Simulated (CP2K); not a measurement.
# PM6 run of [NH4]+ (ammonium)

What is the vertical ionisation energy of [NH4]+ (ammonium) at PM6? 

Program for the calculation: CP2K 2026.2.

10 further runs of the same task are left out: 8 that didn't finish, 2 set aside as unsound or not needed.

### 1 Starting point

[NH4]+ has 5 atoms, charge +1, and is taken as a singlet. SMILES: `[NH4+]`. Geometry: relaxed at PBE0-D4/def2-TZVP.

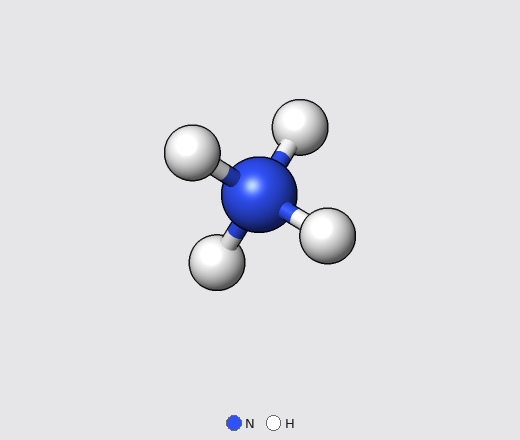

Viewed from a chosen angle; nitrogen blue, hydrogen white.

### 2 The energy at PM6

Input file molecule.xyz:

```xyz
5

N      0.000010     0.000010     0.000000
H      0.453330    -0.447860     0.801010
H     -0.972430     0.216180     0.235210
H      0.023940    -0.633460    -0.803650
H      0.495160     0.865130    -0.232580
```

Input file molecule.inp:

```
&GLOBAL
   PROJECT_NAME molecule
   RUN_TYPE ENERGY
   PRINT_LEVEL MEDIUM
&END GLOBAL

&FORCE_EVAL
   METHOD QUICKSTEP
   &DFT
      CHARGE 1
      MULTIPLICITY 1
      &QS
         METHOD PM6
         EPS_DEFAULT 1.0E-10
         &SE
            &COULOMB
               CUTOFF [angstrom] 50
               RC_RANGE [angstrom] 0
            &END COULOMB
            &EXCHANGE
               CUTOFF [angstrom] 50
               RC_RANGE [angstrom] 0
            &END EXCHANGE
         &END SE
      &END QS
      &POISSON
         PERIODIC NONE
         POISSON_SOLVER ANALYTIC
      &END POISSON
      &SCF
         SCF_GUESS ATOMIC
         EPS_SCF 1.0E-07
         MAX_SCF 80
         ADDED_MOS 2
         &DIAGONALIZATION
            ALGORITHM STANDARD
         &END DIAGONALIZATION
         &MIXING
            METHOD DIRECT_P_MIXING
            ALPHA 0.4
         &END MIXING
      &END SCF
      &PRINT
         &MOMENTS
            PERIODIC F
            REFERENCE COM
            MAX_MOMENT 1
         &END MOMENTS
         &MO ON
            ENERGIES T
            OCCUPATION_NUMBERS T
            NDIGITS 6
            &EACH
               QS_SCF 0
            &END EACH
            ADD_LAST NUMERIC
         &END MO
         &HIRSHFELD OFF
         &END HIRSHFELD
      &END PRINT
   &END DFT
   &SUBSYS
      &CELL
         ABC [angstrom] 9.5 9.5 9.6
         PERIODIC NONE
      &END CELL
      &TOPOLOGY
         COORD_FILE_NAME molecule.xyz
         COORD_FILE_FORMAT XYZ
         &CENTER_COORDINATES
         &END CENTER_COORDINATES
      &END TOPOLOGY
   &END SUBSYS
&END FORCE_EVAL
```

Command:

```sh
OMP_NUM_THREADS=1 cp2k.psmp -i molecule.inp -o molecule.out
```

Output, shortened:

```text
CP2K| version string:                                       CP2K version 2026.2
[...]
 GLOBAL| Method name                                                        CP2K
[...]
 GLOBAL| Run type                                                         ENERGY
[...]
                             - Atoms:                                          5
[...]
                             - Spherical basis functions:                      8
[...]
 Number of electrons:                                                          8
[...]
     1 P_Mix/Diag. 0.40E+00    0.0     0.77945767        -5.4241902035 -5.42E+00
[...]
    13 DIIS/Diag.  0.32E-08    0.0     2.8349E-09        -8.3526821083 -7.28E-14
  *** SCF run converged in    13 steps ***
  Core-core repulsion energy [eV]:                            263.20436573994886
  Core Hamiltonian energy [eV]:                              -349.47059523446461
  Two-electron integral energy [eV]:                         -282.04361917435563
  Electronic energy [eV]:                                    -490.49240482164242
  Total energy [eV]:                                         -227.28803908169360
  Atomic reference energy [eV]:                               233.87684541110414
  Heat of formation [kcal/mol]:                               151.94149555278699
[...]
 SE_DIPOLE| Moment [Debye]          0.00003012       0.00005000       0.00001293
 SE_DIPOLE| Derivative [a.u.]       0.00000000       0.00000000       0.00000000
 ENERGY| Total FORCE_EVAL ( QS ) energy [hartree]             -8.352682108334999
[...]
```

Wall time 0.2 s (1 thread of Arm Neoverse V2, shared host).

### 3 Doublet [NH4]2+

molecule.xyz is that of step 2.

Input file calc.inp:

```
&FORCE_EVAL
    METHOD QS
    &DFT
        CHARGE 2
        MULTIPLICITY 2
        SPIN_POLARIZED T
        &QS
            METHOD PM6
            EPS_DEFAULT 1.0E-10
            &SE
                &COULOMB
                    CUTOFF [angstrom] 50
                    RC_RANGE [angstrom] 0
                &END COULOMB
                &EXCHANGE
                    CUTOFF [angstrom] 50
                    RC_RANGE [angstrom] 0
                &END EXCHANGE
            &END SE
        &END QS
        &POISSON
            PERIODIC NONE
            POISSON_SOLVER ANALYTIC
        &END POISSON
        &SCF
            SCF_GUESS ATOMIC
            EPS_SCF 1.0E-07
            MAX_SCF 40
            &OT ON
                MINIMIZER CG
                PRECONDITIONER FULL_SINGLE_INVERSE
            &END OT
            &OUTER_SCF
                EPS_SCF 1.0E-07
                MAX_SCF 10
            &END OUTER_SCF
        &END SCF
        &PRINT
            &MOMENTS
                PERIODIC F
                REFERENCE COM
                MAX_MOMENT 1
            &END MOMENTS
            &MO_CUBES
                NLUMO 3
                NHOMO -1
                WRITE_CUBE F
            &END MO_CUBES
            &HIRSHFELD OFF
            &END HIRSHFELD
        &END PRINT
    &END DFT
    &SUBSYS
        &CELL
            ABC [angstrom] 9.5 9.5 9.6
            PERIODIC NONE
        &END CELL
        &TOPOLOGY
            COORD_FILE_NAME molecule.xyz
            COORD_FILE_FORMAT XYZ
            &CENTER_COORDINATES
            &END CENTER_COORDINATES
        &END TOPOLOGY
    &END SUBSYS
&END FORCE_EVAL

&GLOBAL
    PROJECT_NAME calc
    RUN_TYPE ENERGY
    PRINT_LEVEL MEDIUM
&END GLOBAL
```

Command:

```sh
OMP_NUM_THREADS=1 cp2k.psmp calc.inp > calc.out
```

Output, shortened:

```text
CP2K| version string:                                       CP2K version 2026.2
[...]
 GLOBAL| Method name                                                        CP2K
[...]
 GLOBAL| Run type                                                         ENERGY
[...]
                             - Atoms:                                          5
[...]
                             - Spherical basis functions:                      8
[...]
 Number of electrons:                                                          4
[...]
     1 OT CG       0.80E-01    0.0     0.44386239        -5.4209626586 -5.42E+00
[...]
     3 OT CG       0.13E+01    0.0     0.00000007        -7.4402498148 -4.07E-13
  *** SCF run converged in     3 steps ***
  Core-core repulsion energy [eV]:                            263.20436573994886
  Core Hamiltonian energy [eV]:                              -316.90758394118529
  Two-electron integral energy [eV]:                         -297.51255099424594
  Electronic energy [eV]:                                    -465.66385943830824
  Total energy [eV]:                                         -202.45949369835941
  Atomic reference energy [eV]:                               233.87684541110414
  Heat of formation [kcal/mol]:                               724.50139932545471
[...]
 SE_DIPOLE| Moment [Debye]          0.43193341      -0.87445816      -0.01486034
 SE_DIPOLE| Derivative [a.u.]       0.00000000       0.00000000       0.00000000
 *** WARNING in qs_scf_post_se.F:140 :: Printing of MO cube files not ***
 *** implemented for Semi-Empirical method.                           ***
 ENERGY| Total FORCE_EVAL ( QS ) energy [hartree]             -7.440249814769304
[...]
```

Wall time 1.8 s (1 thread of Arm Neoverse V2, shared host).

### 4 Summary of results

Level: PM6.

| quantity | value |
| --- | --- |
| singlet [NH4]+: total energy | -8.35268 Eh |
| singlet [NH4]+: HOMO energy | -24.96 eV |
| singlet [NH4]+: LUMO energy | -4.71 eV |
| singlet [NH4]+: HOMO–LUMO gap | 20.25 eV |
| singlet [NH4]+: heat of formation | 151.9 kcal/mol |
| doublet [NH4]2+: total energy | -7.44025 Eh |
| doublet [NH4]2+: heat of formation | 724.5 kcal/mol |
| vertical ionisation energy (to the doublet dication) | 24.829 eV |

In words: Removing an electron at fixed nuclei costs 24.83 eV (573 kcal/mol).
